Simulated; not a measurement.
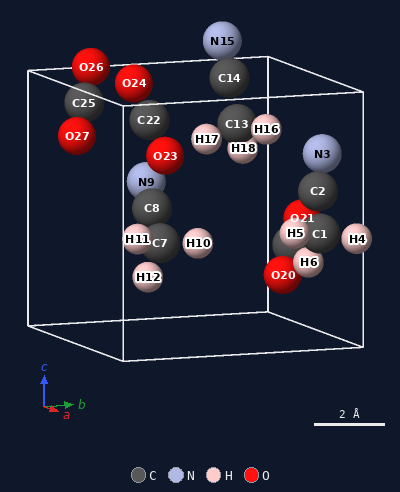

Figure 1. The structure as given in the input (spheres-only view of the cell of the calculation, seen slightly off an axis; atoms are numbered from 1 in the order of the input).

**Run report: C3H3NO2, molecular dynamics (part 1 of 3)**

C3H3NO2 (disordered cell, 27 atoms in the cell), computed with DFT PBE, scalar-relativistic, plane waves, PAW, no spin polarisation.

It belongs to a series of runs on one base structure; here: dynamics from the last frame of the run before. Figures and captions count atoms from 1; the log counts them from 0 in places.

What the program printed
```
Warning: md: disabling space-group detection — thermal motion breaks the input geometry's symmetry, so no spatial operation reduces the k-mesh or symmetrises the density; time reversal is kept, so that k and −k are solved as one point where they differ and the mesh holds both, and exact exchange and, on two spinor components, a DFT+U term hold to it where the run has them: on two components no moment then forms, and a state that bears one, which a typed moment (crystal.atoms[].spin; refused beside efield: under a hybrid functional) reaches, can lie lower, under hf by electronvolts; crystal.symmetry.detect: false (a key that needs symmetry detection or time reversal refuses this as the deck is read) with time_reversal: false beside it drops time reversal too
Engine: dft, aarch64-unknown-linux-gnu
Pseudopotentials: kind: paw
Pseudopotential: C, paw, valence charge 4, recommended cutoff 420 eV (normal), C.paw
Pseudopotential: N, paw, valence charge 5, recommended cutoff 420 eV (normal), N.paw
Pseudopotential: H, paw, valence charge 1, recommended cutoff 420 eV (normal), H.paw
Pseudopotential: O, paw, valence charge 6, recommended cutoff 420 eV (normal), O.paw
Functional definition: PBE
  parameter kappa = 0.804
  parameter beta = 0.06672455060314922
  exchange = pbe_x(kappa = kappa, mu = beta*pi^2/3)
  correlation = pbe_c(beta = beta)
Crystal: 27 atoms, lattice volume = 413.100 Å³
Basis set: ecut = 420 eV, 8121 PW (Γ), exchange–correlation on 100×100×100 points (8 copies of the dense FFT grid, shifted against one another)
Bands: 75, of which v1, the nominal top of the filled ones, is band 48 counted from 1 (47 counted from 0)
Symmetry: 1 space group operations
k-points: 1
Non-local potential: C, projectors of the file, l = 0: 2, l = 1: 2, l = 2: 1
Non-local potential: N, projectors of the file, l = 0: 2, l = 1: 2, l = 2: 1
Non-local potential: H, projectors of the file, l = 0: 2, l = 1: 1
Non-local potential: O, projectors of the file, l = 0: 2, l = 1: 2, l = 2: 1
PAW form: soft (Blöchl's): semilocal exchange-correlation on the pseudo side does not see the compensation charge
PAW one-centre angular grid: C, 110 points (default); XC on 64 Gauss nodes
PAW one-centre angular grid: N, 110 points (default); XC on 64 Gauss nodes
PAW one-centre angular grid: H, 110 points (default); XC on 64 Gauss nodes
PAW one-centre angular grid: O, 110 points (default); XC on 64 Gauss nodes
Initial density: superposition of atomic densities (neutral atoms: chi_scale 0, normalization atom), corrected by the library's trained network
Initial wavefunctions: pseudopotential atomic-orbital guess
Functional: x = pbe(κ = 0.804, μ = 0.2195149727645171), c = pbe(β = 0.06672455060314922)
SCF iter   1: F=—  HF=-6954.065439 eV  |F-HF|=—  |Δ(HF+E_count)|=         —  Δρ=4.75e-3  dr2=1.28e-1  ethr=1.77e-3  ⟨swp⟩=6.0  Hψ=334  notcnv=0  defer=5
preconditioner: auto → Resta (q_TF=auto, 2.139 Å⁻¹)  ε∞=2.4  [insulator: Δε(μ)=5.890 eV  Ē_g=15.148 eV  σ=0.020 eV  W_gap=1.00  n_scr=80 (ndim 8)  ℏωp=17.9 eV  f_vac=0.300  D(μ)=0.00/eV (n_scr^D=0)  ε∞_Penn≈2.4]
SCF iter   2: F=—  HF=-6954.045423 eV  |F-HF|=—  |Δ(HF+E_count)|=   2.00e-2  Δρ=2.74e-3  dr2=3.45e-2  ethr=1.34e-4  ⟨swp⟩=2.0  Hψ=126  notcnv=0  defer=20
SCF iter   3: F=—  HF=-6954.041327 eV  |F-HF|=—  |Δ(HF+E_count)|=   4.10e-3  Δρ=1.65e-3  dr2=1.58e-2  ethr=3.60e-5  ⟨swp⟩=3.0  Hψ=111  notcnv=0  defer=20
SCF iter   4: F=—  HF=-6954.038001 eV  |F-HF|=—  |Δ(HF+E_count)|=   3.33e-3  Δρ=4.89e-4  dr2=1.54e-3  ethr=1.65e-5  ⟨swp⟩=3.0  Hψ=110  notcnv=0  defer=20
SCF iter   5: F=—  HF=-6954.037699 eV  |F-HF|=—  |Δ(HF+E_count)|=   3.02e-4  Δρ=3.94e-4  dr2=6.05e-4  ethr=1.60e-6  ⟨swp⟩=2.0  Hψ=129  notcnv=0  defer=20
SCF iter   6: F=—  HF=-6954.037582 eV  |F-HF|=—  |Δ(HF+E_count)|=   1.16e-4  Δρ=1.06e-4  dr2=4.42e-5  ethr=6.30e-7  ⟨swp⟩=2.0  Hψ=98  notcnv=0  defer=20
SCF iter   7: F=—  HF=-6954.037506 eV  |F-HF|=—  |Δ(HF+E_count)|=   7.61e-5  Δρ=6.87e-5  dr2=2.04e-5  ethr=4.60e-8  ⟨swp⟩=2.0  Hψ=93  notcnv=0  defer=20
SCF iter   8: F=—  HF=-6954.037502 eV  |F-HF|=—  |Δ(HF+E_count)|=   4.78e-6  Δρ=1.27e-5  dr2=7.58e-7  ethr=2.12e-8  ⟨swp⟩=2.0  Hψ=93  notcnv=0  defer=20
SCF iter   9: F=—  HF=-6954.037502 eV  |F-HF|=—  |Δ(HF+E_count)|=   3.98e-7  Δρ=5.66e-6  dr2=1.43e-7  ethr=7.89e-10  ⟨swp⟩=2.0  Hψ=82  notcnv=0  defer=20
SCF iter  10: F=—  HF=-6954.037502 eV  |F-HF|=—  |Δ(HF+E_count)|=   7.50e-8  Δρ=5.07e-6  dr2=1.16e-7  ethr=2.81e-11  ⟨swp⟩=5.0  Hψ=235  notcnv=0
SCF iter  11: F=-6954.037502 eV  HF=-6954.037502 eV  |F-HF|=1.00e-11  |Δ(HF+E_count)|=   1.42e-8  Δρ=9.75e-7  dr2=4.40e-9  ethr=2.81e-11  ⟨swp⟩=3.0  Hψ=230  notcnv=0
SCF 1 converged in 11 iterations: F = -6954.037502 eV  dr2 = 4.40e-9
  greatest PAW one-centre occupation: 0.886 electrons in one spin orbital (limit 2), on the O atom at site 26 (counted from 0), in its partial waves of l = 0
md step     0: t =     0.00 fs  T =   350.0 K  F+E_penalty+E_count = -6954.03750206 eV  E_kin = 1.176266 eV  conserved = -6952.86123607 eV  (11 SCF iters)
Initial density: handed on by an earlier stage of this run
Initial wavefunctions: those handed on with the density
iter 1 solved again at ethr=8.68e-6 eV; its pass at ethr=3.10e-3 eV (dr2=8.33e-3 eV) is discarded
SCF iter   1: F=—  HF=-6954.051511 eV  |F-HF|=—  |Δ(HF+E_count)|=         —  Δρ=1.93e-3  dr2=8.93e-3  ethr=8.68e-6  ⟨swp⟩=4.0  Hψ=353  notcnv=0
preconditioner: auto → Resta (q_TF=auto, 2.139 Å⁻¹)  ε∞=2.5  [insulator: Δε(μ)=5.699 eV  Ē_g=14.177 eV  σ=0.020 eV  W_gap=1.00  n_scr=80 (ndim 8)  ℏωp=17.3 eV  f_vac=0.299  D(μ)=0.00/eV (n_scr^D=0)  ε∞_Penn≈2.5]
SCF iter   2: F=—  HF=-6954.049318 eV  |F-HF|=—  |Δ(HF+E_count)|=   2.19e-3  Δρ=8.44e-4  dr2=1.42e-3  ethr=8.68e-6  ⟨swp⟩=2.0  Hψ=142  notcnv=0
SCF iter   3: F=—  HF=-6954.049171 eV  |F-HF|=—  |Δ(HF+E_count)|=   1.47e-4  Δρ=4.00e-4  dr2=6.42e-4  ethr=1.48e-6  ⟨swp⟩=2.0  Hψ=117  notcnv=0
SCF iter   4: F=—  HF=-6954.049056 eV  |F-HF|=—  |Δ(HF+E_count)|=   1.15e-4  Δρ=1.02e-4  dr2=2.99e-5  ethr=6.69e-7  ⟨swp⟩=2.0  Hψ=116  notcnv=0
SCF iter   5: F=—  HF=-6954.048957 eV  |F-HF|=—  |Δ(HF+E_count)|=   9.91e-5  Δρ=2.71e-5  dr2=3.06e-6  ethr=3.12e-8  ⟨swp⟩=2.0  Hψ=114  notcnv=0
SCF iter   6: F=—  HF=-6954.048955 eV  |F-HF|=—  |Δ(HF+E_count)|=   1.53e-6  Δρ=1.62e-5  dr2=1.15e-6  ethr=3.18e-9  ⟨swp⟩=2.0  Hψ=115  notcnv=0
SCF iter   7: F=—  HF=-6954.048955 eV  |F-HF|=—  |Δ(HF+E_count)|=   1.02e-7  Δρ=4.94e-6  dr2=1.24e-7  ethr=1.20e-9  ⟨swp⟩=2.0  Hψ=112  notcnv=0
SCF iter   8: F=—  HF=-6954.048955 eV  |F-HF|=—  |Δ(HF+E_count)|=   8.31e-9  Δρ=3.40e-6  dr2=4.95e-8  ethr=2.81e-11  ⟨swp⟩=5.0  Hψ=224  notcnv=0
SCF iter   9: F=-6954.048955 eV  HF=-6954.048955 eV  |F-HF|=1.12e-9  |Δ(HF+E_count)|=   8.20e-9  Δρ=7.77e-7  dr2=2.51e-9  ethr=2.81e-11  ⟨swp⟩=4.0  Hψ=210  notcnv=0
SCF 2 converged in 9 iterations: F = -6954.048955 eV  dr2 = 2.51e-9
  greatest PAW one-centre occupation: 0.887 electrons in one spin orbital (limit 2), on the O atom at site 26 (counted from 0), in its partial waves of l = 0
[...]
md step     1: t =     0.50 fs  T =   353.4 K  F+E_penalty+E_count = -6954.04895503 eV  E_kin = 1.187564 eV  conserved = -6952.86139116 eV  (9 SCF iters)
[... from here on the SCF iterations and repeated set-up lines of each step are left out, up to the last step ...]
md step     2: t =     1.00 fs  T =   355.2 K  F+E_penalty+E_count = -6954.05508675 eV  E_kin = 1.193626 eV  conserved = -6952.86146035 eV  (9 SCF iters)
md step     3: t =     1.50 fs  T =   355.1 K  F+E_penalty+E_count = -6954.05489443 eV  E_kin = 1.193465 eV  conserved = -6952.86142852 eV  (9 SCF iters)
md step     4: t =     2.00 fs  T =   353.4 K  F+E_penalty+E_count = -6954.04891102 eV  E_kin = 1.187567 eV  conserved = -6952.86134265 eV  (9 SCF iters)
md step     5: t =     2.50 fs  T =   350.3 K  F+E_penalty+E_count = -6954.03853826 eV  E_kin = 1.177263 eV  conserved = -6952.86127297 eV  (5 SCF iters)
md step     6: t =     3.00 fs  T =   346.3 K  F+E_penalty+E_count = -6954.02503015 eV  E_kin = 1.163757 eV  conserved = -6952.86127042 eV  (3 SCF iters)
md step     7: t =     3.50 fs  T =   341.4 K  F+E_penalty+E_count = -6954.00874728 eV  E_kin = 1.147407 eV  conserved = -6952.86133721 eV  (4 SCF iters)
md step     8: t =     4.00 fs  T =   335.5 K  F+E_penalty+E_count = -6953.98912033 eV  E_kin = 1.127702 eV  conserved = -6952.86141495 eV  (4 SCF iters)
md step     9: t =     4.50 fs  T =   328.5 K  F+E_penalty+E_count = -6953.96555138 eV  E_kin = 1.104157 eV  conserved = -6952.86139119 eV  (4 SCF iters)
md step    10: t =     5.00 fs  T =   320.7 K  F+E_penalty+E_count = -6953.93905769 eV  E_kin = 1.077890 eV  conserved = -6952.86116583 eV  (9 SCF iters)
md step    11: t =     5.50 fs  T =   313.3 K  F+E_penalty+E_count = -6953.91355960 eV  E_kin = 1.052782 eV  conserved = -6952.86077840 eV  (5 SCF iters)
md step    12: t =     6.00 fs  T =   307.9 K  F+E_penalty+E_count = -6953.89508181 eV  E_kin = 1.034626 eV  conserved = -6952.86046002 eV  (4 SCF iters)
md step    13: t =     6.50 fs  T =   305.8 K  F+E_penalty+E_count = -6953.88830694 eV  E_kin = 1.027835 eV  conserved = -6952.86048162 eV  (4 SCF iters)
md step    14: t =     7.00 fs  T =   307.0 K  F+E_penalty+E_count = -6953.89270464 eV  E_kin = 1.031822 eV  conserved = -6952.86089841 eV  (4 SCF iters)
md step    15: t =     7.50 fs  T =   309.6 K  F+E_penalty+E_count = -6953.90181957 eV  E_kin = 1.040382 eV  conserved = -6952.86146172 eV  (4 SCF iters)
md step    16: t =     8.00 fs  T =   311.0 K  F+E_penalty+E_count = -6953.90693084 eV  E_kin = 1.045155 eV  conserved = -6952.86181045 eV  (4 SCF iters)
md step    17: t =     8.50 fs  T =   309.7 K  F+E_penalty+E_count = -6953.90237241 eV  E_kin = 1.040668 eV  conserved = -6952.86175013 eV  (4 SCF iters)
md step    18: t =     9.00 fs  T =   305.6 K  F+E_penalty+E_count = -6953.88849017 eV  E_kin = 1.027184 eV  conserved = -6952.86136514 eV  (4 SCF iters)
md step    19: t =     9.50 fs  T =   300.4 K  F+E_penalty+E_count = -6953.87055367 eV  E_kin = 1.009725 eV  conserved = -6952.86090148 eV  (5 SCF iters)
md step    20: t =    10.00 fs  T =   296.0 K  F+E_penalty+E_count = -6953.85523625 eV  E_kin = 0.994762 eV  conserved = -6952.86056250 eV  (9 SCF iters)
md step    21: t =    10.50 fs  T =   293.8 K  F+E_penalty+E_count = -6953.84756913 eV  E_kin = 0.987274 eV  conserved = -6952.86040181 eV  (4 SCF iters)
md step    22: t =    11.00 fs  T =   294.5 K  F+E_penalty+E_count = -6953.85001043 eV  E_kin = 0.989775 eV  conserved = -6952.86036133 eV  (4 SCF iters)
md step    23: t =    11.50 fs  T =   298.4 K  F+E_penalty+E_count = -6953.86317404 eV  E_kin = 1.002947 eV  conserved = -6952.86037413 eV  (4 SCF iters)
md step    24: t =    12.00 fs  T =   305.4 K  F+E_penalty+E_count = -6953.88676860 eV  E_kin = 1.026510 eV  conserved = -6952.86042944 eV  (4 SCF iters)
md step    25: t =    12.50 fs  T =   315.2 K  F+E_penalty+E_count = -6953.91977945 eV  E_kin = 1.059410 eV  conserved = -6952.86056668 eV  (4 SCF iters)
md step    26: t =    13.00 fs  T =   327.1 K  F+E_penalty+E_count = -6953.95995285 eV  E_kin = 1.099353 eV  conserved = -6952.86082578 eV  (4 SCF iters)
md step    27: t =    13.50 fs  T =   339.9 K  F+E_penalty+E_count = -6954.00327146 eV  E_kin = 1.142327 eV  conserved = -6952.86119990 eV  (4 SCF iters)
md step    28: t =    14.00 fs  T =   351.9 K  F+E_penalty+E_count = -6954.04409195 eV  E_kin = 1.182755 eV  conserved = -6952.86162501 eV  (4 SCF iters)
md step    29: t =    14.50 fs  T =   361.4 K  F+E_penalty+E_count = -6954.07614640 eV  E_kin = 1.214467 eV  conserved = -6952.86200038 eV  (4 SCF iters)
md step    30: t =    15.00 fs  T =   366.6 K  F+E_penalty+E_count = -6954.09408574 eV  E_kin = 1.232219 eV  conserved = -6952.86222084 eV  (9 SCF iters)
md step    31: t =    15.50 fs  T =   366.9 K  F+E_penalty+E_count = -6954.09504814 eV  E_kin = 1.233228 eV  conserved = -6952.86220621 eV  (4 SCF iters)
md step    32: t =    16.00 fs  T =   362.5 K  F+E_penalty+E_count = -6954.07981205 eV  E_kin = 1.218297 eV  conserved = -6952.86193351 eV  (4 SCF iters)
md step    33: t =    16.50 fs  T =   354.7 K  F+E_penalty+E_count = -6954.05301542 eV  E_kin = 1.191983 eV  conserved = -6952.86148149 eV  (5 SCF iters)
md step    34: t =    17.00 fs  T =   345.5 K  F+E_penalty+E_count = -6954.02180522 eV  E_kin = 1.161247 eV  conserved = -6952.86103661 eV  (4 SCF iters)
md step    35: t =    17.50 fs  T =   337.0 K  F+E_penalty+E_count = -6953.99300794 eV  E_kin = 1.132729 eV  conserved = -6952.86078636 eV  (3 SCF iters)
md step    36: t =    18.00 fs  T =   330.3 K  F+E_penalty+E_count = -6953.97042831 eV  E_kin = 1.110196 eV  conserved = -6952.86076943 eV  (5 SCF iters)
md step    37: t =    18.50 fs  T =   325.5 K  F+E_penalty+E_count = -6953.95428655 eV  E_kin = 1.093994 eV  conserved = -6952.86085823 eV  (4 SCF iters)
md step    38: t =    19.00 fs  T =   322.2 K  F+E_penalty+E_count = -6953.94303806 eV  E_kin = 1.082737 eV  conserved = -6952.86089707 eV  (4 SCF iters)
md step    39: t =    19.50 fs  T =   320.0 K  F+E_penalty+E_count = -6953.93566067 eV  E_kin = 1.075442 eV  conserved = -6952.86084588 eV  (4 SCF iters)
md step    40: t =    20.00 fs  T =   319.0 K  F+E_penalty+E_count = -6953.93234594 eV  E_kin = 1.072211 eV  conserved = -6952.86079387 eV  (9 SCF iters)
md step    41: t =    20.50 fs  T =   319.3 K  F+E_penalty+E_count = -6953.93333537 eV  E_kin = 1.073176 eV  conserved = -6952.86085038 eV  (4 SCF iters)
md step    42: t =    21.00 fs  T =   320.5 K  F+E_penalty+E_count = -6953.93741647 eV  E_kin = 1.077110 eV  conserved = -6952.86103181 eV  (3 SCF iters)
md step    43: t =    21.50 fs  T =   321.7 K  F+E_penalty+E_count = -6953.94170564 eV  E_kin = 1.081222 eV  conserved = -6952.86124512 eV  (4 SCF iters)
md step    44: t =    22.00 fs  T =   322.1 K  F+E_penalty+E_count = -6953.94296065 eV  E_kin = 1.082390 eV  conserved = -6952.86136871 eV  (4 SCF iters)
md step    45: t =    22.50 fs  T =   321.0 K  F+E_penalty+E_count = -6953.93931488 eV  E_kin = 1.078805 eV  conserved = -6952.86134488 eV  (4 SCF iters)
md step    46: t =    23.00 fs  T =   318.6 K  F+E_penalty+E_count = -6953.93113988 eV  E_kin = 1.070806 eV  conserved = -6952.86120767 eV  (5 SCF iters)
md step    47: t =    23.50 fs  T =   315.5 K  F+E_penalty+E_count = -6953.92055548 eV  E_kin = 1.060417 eV  conserved = -6952.86105219 eV  (4 SCF iters)
md step    48: t =    24.00 fs  T =   312.4 K  F+E_penalty+E_count = -6953.91001391 eV  E_kin = 1.049991 eV  conserved = -6952.86097637 eV  (3 SCF iters)
md step    49: t =    24.50 fs  T =   309.7 K  F+E_penalty+E_count = -6953.90085971 eV  E_kin = 1.040833 eV  conserved = -6952.86102181 eV  (5 SCF iters)
md step    50: t =    25.00 fs  T =   307.3 K  F+E_penalty+E_count = -6953.89273021 eV  E_kin = 1.032620 eV  conserved = -6952.86114829 eV  (9 SCF iters)
md step    51: t =    25.50 fs  T =   304.7 K  F+E_penalty+E_count = -6953.88416761 eV  E_kin = 1.023991 eV  conserved = -6952.86125820 eV  (4 SCF iters)
md step    52: t =    26.00 fs  T =   301.7 K  F+E_penalty+E_count = -6953.87405934 eV  E_kin = 1.013927 eV  conserved = -6952.86125929 eV  (4 SCF iters)
md step    53: t =    26.50 fs  T =   298.5 K  F+E_penalty+E_count = -6953.86297984 eV  E_kin = 1.003031 eV  conserved = -6952.86112266 eV  (4 SCF iters)
md step    54: t =    27.00 fs  T =   295.7 K  F+E_penalty+E_count = -6953.85355928 eV  E_kin = 0.993875 eV  conserved = -6952.86090567 eV  (4 SCF iters)
md step    55: t =    27.50 fs  T =   294.6 K  F+E_penalty+E_count = -6953.84953932 eV  E_kin = 0.990077 eV  conserved = -6952.86073318 eV  (4 SCF iters)
md step    56: t =    28.00 fs  T =   295.9 K  F+E_penalty+E_count = -6953.85380678 eV  E_kin = 0.994388 eV  conserved = -6952.86074035 eV  (4 SCF iters)
md step    57: t =    28.50 fs  T =   299.6 K  F+E_penalty+E_count = -6953.86635701 eV  E_kin = 1.006755 eV  conserved = -6952.86097784 eV  (5 SCF iters)
md step    58: t =    29.00 fs  T =   304.6 K  F+E_penalty+E_count = -6953.88359474 eV  E_kin = 1.023680 eV  conserved = -6952.86134675 eV  (5 SCF iters)
md step    59: t =    29.50 fs  T =   309.4 K  F+E_penalty+E_count = -6953.89984680 eV  E_kin = 1.039691 eV  conserved = -6952.86164691 eV  (4 SCF iters)
md step    60: t =    30.00 fs  T =   312.5 K  F+E_penalty+E_count = -6953.91033708 eV  E_kin = 1.050170 eV  conserved = -6952.86171965 eV  (9 SCF iters)
md step    61: t =    30.50 fs  T =   313.5 K  F+E_penalty+E_count = -6953.91353952 eV  E_kin = 1.053588 eV  conserved = -6952.86156749 eV  (5 SCF iters)
md step    62: t =    31.00 fs  T =   312.9 K  F+E_penalty+E_count = -6953.91122455 eV  E_kin = 1.051571 eV  conserved = -6952.86133395 eV  (4 SCF iters)
md step    63: t =    31.50 fs  T =   311.5 K  F+E_penalty+E_count = -6953.90645386 eV  E_kin = 1.047035 eV  conserved = -6952.86116467 eV  (4 SCF iters)
md step    64: t =    32.00 fs  T =   310.1 K  F+E_penalty+E_count = -6953.90148864 eV  E_kin = 1.042215 eV  conserved = -6952.86108708 eV  (4 SCF iters)
md step    65: t =    32.50 fs  T =   308.9 K  F+E_penalty+E_count = -6953.89733589 eV  E_kin = 1.038195 eV  conserved = -6952.86102263 eV  (4 SCF iters)
md step    66: t =    33.00 fs  T =   308.2 K  F+E_penalty+E_count = -6953.89481823 eV  E_kin = 1.035875 eV  conserved = -6952.86089389 eV  (4 SCF iters)
md step    67: t =    33.50 fs  T =   308.6 K  F+E_penalty+E_count = -6953.89566832 eV  E_kin = 1.036983 eV  conserved = -6952.86070705 eV  (4 SCF iters)
md step    68: t =    34.00 fs  T =   310.6 K  F+E_penalty+E_count = -6953.90246057 eV  E_kin = 1.044009 eV  conserved = -6952.86054635 eV  (5 SCF iters)
md step    69: t =    34.50 fs  T =   315.1 K  F+E_penalty+E_count = -6953.91742070 eV  E_kin = 1.059081 eV  conserved = -6952.86050988 eV  (4 SCF iters)
md step    70: t =    35.00 fs  T =   322.1 K  F+E_penalty+E_count = -6953.94099972 eV  E_kin = 1.082602 eV  conserved = -6952.86064626 eV  (9 SCF iters)
automatic band count: iteration 1 solves 55 bands in place of 75: the levels show a gap, an
[...]
SCF iter   6: F=—  HF=-6953.943137 eV  |F-HF|=—  |Δ(HF+E_count)|=   1.32e-5  Δρ=1.99e-5  dr2=1.75e-6  ethr=3.52e-9  ⟨swp⟩=2.0  Hψ=123  notcnv=0
SCF iter   7: F=—  HF=-6953.943137 eV  |F-HF|=—  |Δ(HF+E_count)|=   1.60e-7  Δρ=4.58e-6  dr2=1.18e-7  ethr=1.83e-9  ⟨swp⟩=3.0  Hψ=124  notcnv=0
SCF iter   8: F=—  HF=-6953.943137 eV  |F-HF|=—  |Δ(HF+E_count)|=   3.13e-8  Δρ=3.51e-6  dr2=4.99e-8  ethr=2.81e-11  ⟨swp⟩=5.0  Hψ=221  notcnv=0
SCF iter   9: F=-6953.943137 eV  HF=-6953.943137 eV  |F-HF|=9.64e-10  |Δ(HF+E_count)|=   5.76e-9  Δρ=7.16e-7  dr2=2.25e-9  ethr=2.81e-11  ⟨swp⟩=4.0  Hψ=217  notcnv=0
SCF 401 converged in 9 iterations: F = -6953.943137 eV  dr2 = 2.25e-9
md step   400: t =   200.00 fs  T =   348.7 K  F+E_penalty+E_count = -6953.94313732 eV  E_kin = 1.171926 eV  conserved = -6952.86109608 eV  (9 SCF iters)
```

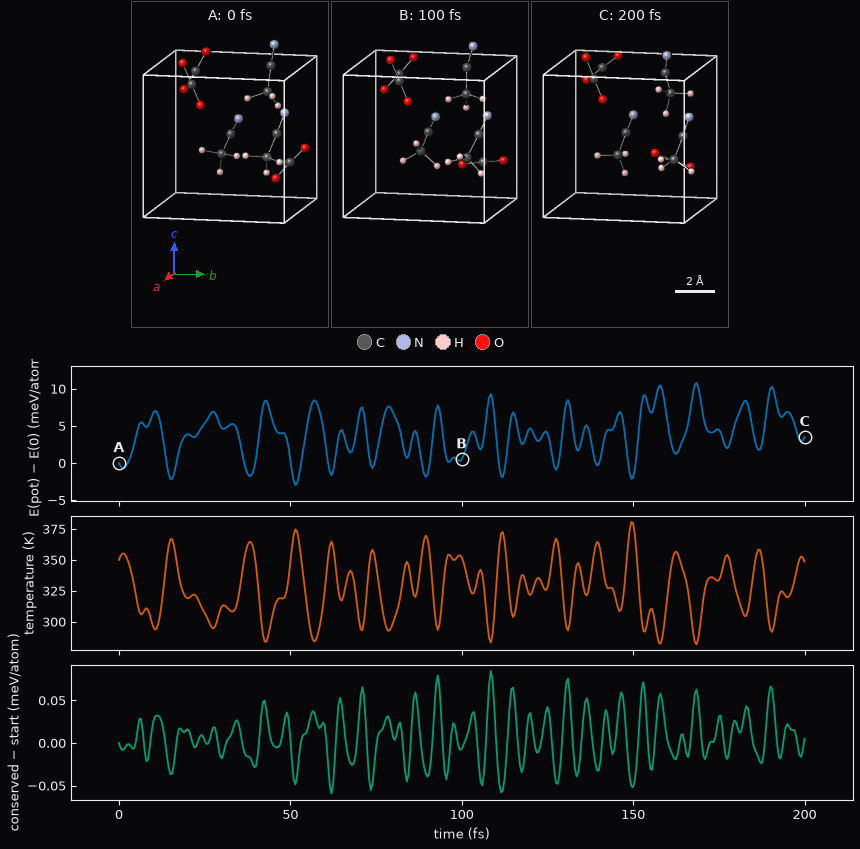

Figure 2. Frames of the molecular dynamics (ball-and-stick, simulation cell, seen slightly off an axis) above the curves, on which the letters mark them. The trajectory kept here has 401 frames over 200 fs. The temperature starts at 350 K, ranges from 282 to 381 K and averages 329 K over the second half. The potential energy ends 3.5 meV/atom above its first value. The conserved quantity stays within 0.14 meV/atom. With the common drift removed, the root-mean-square displacement is 1.09 Å, and H10 has moved furthest (2.23 Å).

```
SCF converged after 9 iterations
Free energy (F): -6953.943137 eV
Harris-Foulkes:  -6953.943137 eV  (|F-HF|=9.64e-10)
Internal energy: -6953.943137 eV  (E = F + TS)
E sigma→0 (E₀):  -6953.943137 eV
Fermi energy:    -0.360316 eV
--- Per-component energies (eV) ---
  E_band       = -930.736442
  E_kinetic    = 2344.432462
  E_local      = -7471.035592  (includes V_loc(G=0)·N_el)
  E_nonlocal   = 698.248718
  E_hartree    = 2619.948297
  E_xc         = -1113.725661
  E_vxc        = -1401.680560  (∫ρ·V_xc dr)
  E_paw        = -2230.291073  (= ΣΔE_a)
  E_vpaw       = -340.601146  (= ΣTr[D̂ρ^β])
  E_aug_tail   = 0.003040  (compensation charges beyond the density's cutoff)
  E_ewald      = -1801.523328
  E_smearing   = -0.000000  (= −TS)
  E_closure    = 0.000000  (closes the sum)
  Σ components = -6953.943137   (vs F -6953.943137, Δ=0.00e0)
```

Run time: the PBE dynamics run behind this (27 atoms in its input) needed 15 min of wall time on one thread of Arm Neoverse V1, with a peak memory of 0.43 GiB. The command was `dft run input.yaml --threads 1 --pin off --max-ram 3072MiB --backend cpu --events-out ev --progress --plain --runs-dir out`. The host was shared, and the program was a development build.
